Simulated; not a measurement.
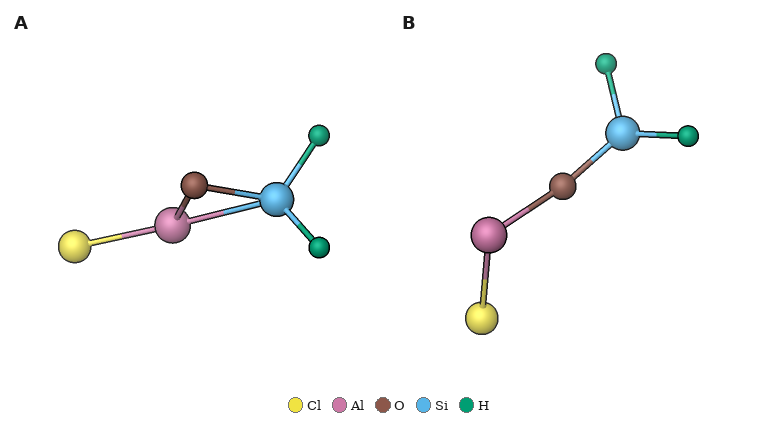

2 stationary structures of one formula. Geometries: PBE0-D4/def2-TZVP. Electronic energies: PBE-D4/def2-TZVPP, without zero-point energy. No frequency run is at hand to confirm each as a minimum.

Which structure is the most stable?

A is lowest (Cs); B lies 0.911 eV above it (Cs).

Give E(B) − E(A) in eV at these levels too: r2SCAN-D4/def2-TZVPP; PBE-D4/def2-TZVPP; PBE0-D4/def2-TZVP; B3LYP-D4/def2-TZVPP; ωB97M-V/def2-TZVPP; PBE0-D4/def2-TZVPP; RHF-CCSD(T) (frozen core)/def2-TZVPP.

| level | E(B) − E(A) (eV) |
| --- | --- |
| r2SCAN-D4/def2-TZVPP | +1.131 |
| PBE-D4/def2-TZVPP | +0.911 |
| PBE0-D4/def2-TZVP | +1.199 |
| B3LYP-D4/def2-TZVPP | +0.901 |
| ωB97M-V/def2-TZVPP | +1.328 |
| PBE0-D4/def2-TZVPP | +1.199 |
| RHF-CCSD(T) (frozen core)/def2-TZVPP | +1.214 |

Timing: 14 timed runs behind this (inputs of 6 atoms) took 2 to 47 s of wall time each (median 5.6 s), on 2 threads of Arm Neoverse V2. The hosts were shared, so the times are rough. The program was a development build.
